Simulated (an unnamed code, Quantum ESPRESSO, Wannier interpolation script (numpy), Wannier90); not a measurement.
# Spin Hall response of 1T NiTe2 monolayer, part 3 of 3

How well does 1T NiTe2 monolayer turn a charge current into a spin current?

Quantum ESPRESSO and Wannier90; PBE, plane waves, spinors with spin–orbit coupling; Wannier interpolation.

So far. Step 10 (Berry-phase sums): The model follows the run's bands within 1.5 eV of the Fermi energy to 50 meV r.m.s. and 162 meV at worst, inside the 50 and 400 meV that were set as limits. Step 10 (Berry-phase sums): On the meshes from coarse to fine the spin Hall component z:xy at 100 K reads 0.234, 0.255 and 0.265 (hbar/e) e²/h. The last step changes it by about 4 %.

## Step 11: Spin Hall conductivity by postw90

Level of this step: PBE plane-wave DFT on spinors with spin-orbit coupling, PseudoDojo norm-conserving fully relativistic potentials; Wannier interpolation, rigid bands, intrinsic parts (Wannier90).

postw90 gives one component by its own formula, as a check of size and sign.

Contents of w.win:

```
(the same file with)
berry = true
berry_task = shc
shc_method = qiao
berry_kmesh = 48 48 1
shc_alpha = 1
shc_beta = 2
shc_gamma = 3
kubo_adpt_smr = false
kubo_smr_fixed_en_width = 0.1
fermi_energy_min = 0.4955
fermi_energy_max = 2.4955
fermi_energy_step = 0.1
```

Run with:

```
$ OMP_NUM_THREADS=1 mpirun -n 4 postw90.x w > shc.out
```

Log:

```text
[excerpt: banners, tables of k-points and intermediate centres left out]
                                    SYSTEM
                                    ------
                              Lattice Vectors (Ang)
                    a_1     3.802606   0.000000   0.000000
                    a_2    -1.901303   3.293154  -0.000000
                    a_3     0.000000  -0.000000  16.020000
                   Unit Cell Volume:     200.61154  (Ang^3)
                        Reciprocal-Space Vectors (Ang^-1)
                    b_1     1.652336   0.953977   0.000000
                    b_2    -0.000000   1.907954   0.000000
                    b_3    -0.000000   0.000000   0.392209
 *----------------------------------------------------------------------------*
 |   Site       Fractional Coordinate          Cartesian Coordinate (Ang)     |
 +----------------------------------------------------------------------------+
 | ni   1   0.00000   0.00000   0.50000   |    0.00000   0.00000   8.01000    |
 | te   1   0.33333   0.66667   0.58413   |   -0.00000   2.19544   9.35770    |
 | te   2   0.66667   0.33333   0.41587   |    1.90130   1.09772   6.66230    |
 *----------------------------------------------------------------------------*
 *-------------------------------- POSTW90 -----------------------------------*
 |  Number of Wannier Functions               :                28             |
 |  Number of electrons per state             :                 1             |
 |  Scissor shift applied to conduction bands :             0.000             |
 |  Number of valence bands                   :       not defined             |
 |  Fermi energy     :      21 steps from    0.495 to    2.495 eV             |
 |  Output verbosity (1=low, 5=high)          :                 1             |
[... cut ...]
 | Completeness relation is fully satisfied [Eq. (B1), PRB 56, 12847 (1997)]  |
 +----------------------------------------------------------------------------+
 |                  b_k Vectors (Ang^-1) and Weights (Ang^2)                  |
 |                  ----------------------------------------                  |
 |            No.         b_k(x)      b_k(y)      b_k(z)        w_b           |
 |            ---        --------------------------------     --------        |
 +----------------------------------------------------------------------------+
 |                           b_k Directions (Ang^-1)                          |
 |                           -----------------------                          |
 |            No.           x           y           z                         |
 |            ---        --------------------------------                     |
 +----------------------------------------------------------------------------+
 Reading restart information from file w.chk :
 written on   at 23:15:52 ... done
 Reading overlaps from w.mmn in get_AA_R
 Computed and read Wannier centres different. This can happen for guiding_centres=T
 Reading spin matrices from w.spn in get_SS_R : Created
 Reading spin matrices from w.spn in get_SHC_R : Created
 Reading overlaps from w.mmn in get_SHC_R
 Properties calculated in module  b e r r y
   * Spin Hall Conductivity
     Qiao's SHC (Phys.Rev.B 98.214402)
     Fermi energy scan
 Calculation started
   k-points       wall      diff
 Interpolation grid: 48 48 1
 Using fixed smearing
       fixed smearing width    0.100 eV
 Output data files related to Spin Hall conductivity:
   * w-shc-fermiscan.dat
 All done: postw90 exiting
```

T = 0 K, mesh [48, 48, 1]. The spin Hall conductivity, z:xy by shift of the Fermi energy, zero at the Fermi energy typed for the model:

```tsv
shift of the Fermi energy (eV)	spin Hall conductivity, z:xy ((hbar/e) e²/h)
-1.000	0.68
-0.900	0.774
-0.800	0.759
-0.700	0.832
-0.600	1.00
-0.500	1.11
-0.400	0.981
-0.300	0.634
-0.200	0.31
-0.100	0.168
0.000	0.021
0.100	0.258
0.200	0.673
0.300	0.577
0.400	0.293
0.500	0.406
0.600	1.05
0.700	1.52
0.800	1.13
0.900	1.04
1.000	1.02
```

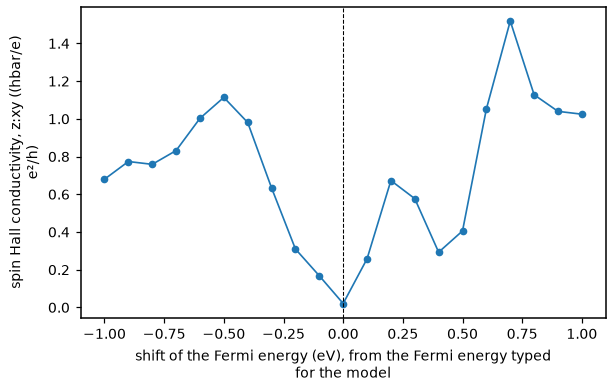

Spin Hall conductivity, z:xy, plotted against shift of the Fermi energy.

The scan is centred on the Fermi energy typed for the model. At zero temperature and on this coarse mesh it is a rough check: at zero shift it gives 0.021 against 0.265 from the script's dense sum, whose Fermi energy is moved by -53 meV.

## Step 12: A check by hand

The log gives 64.1 (ħ/e) × S/cm for a cell 16.02 Å high. A sheet's conductance is that value times the height: 64.1 S/cm × 16.02×10⁻⁸ cm = 1.027×10⁻⁵ S. One quantum is e²/h = 3.874×10⁻⁵ S, so the sheet carries 0.265 (ħ/e) × e²/h, whatever the vacuum.

## Step 13: Summary of results

* spin Hall conductivity z:xy (spin:current,field) at 100 K: 0.265 (hbar/e) e²/h
* Wannier functions: 28, miss along the path 50 meV r.m.s. near the Fermi energy

**Reading.** The spin Hall conductivity z:xy is 0.265 (hbar/e) e²/h. Within ±1.0 eV this spin Hall component is largest in size, about 2.0, with the Fermi energy shifted by 0.75 eV; away from zero shift the mesh wasn't checked. Only the intrinsic part is computed; wherever there are carriers, scattering adds side-jump and skew parts of either sign.

[Logs and program files are shortened in this print: banners, set-up blocks, solver, clock and traceback lines can be left out without a mark of their own.]

[Logs are printed without paths, hosts, clocks, repeated set-up lines and the standing remarks that a program may print on its own settings, such as how far it seeks lower states.]

[Hosts, paths, dates, database ids (printed as entryN), source tags and the programs' standing remarks are cut or masked in the printed files.]

[Where a cell is said to come from a database of computed structures, the database is the Materials Project.]

[Lattice constants of own cells that a recipe calls measured were typed without a cited source.]

[This study's Quantum ESPRESSO runs used version 7.5.]
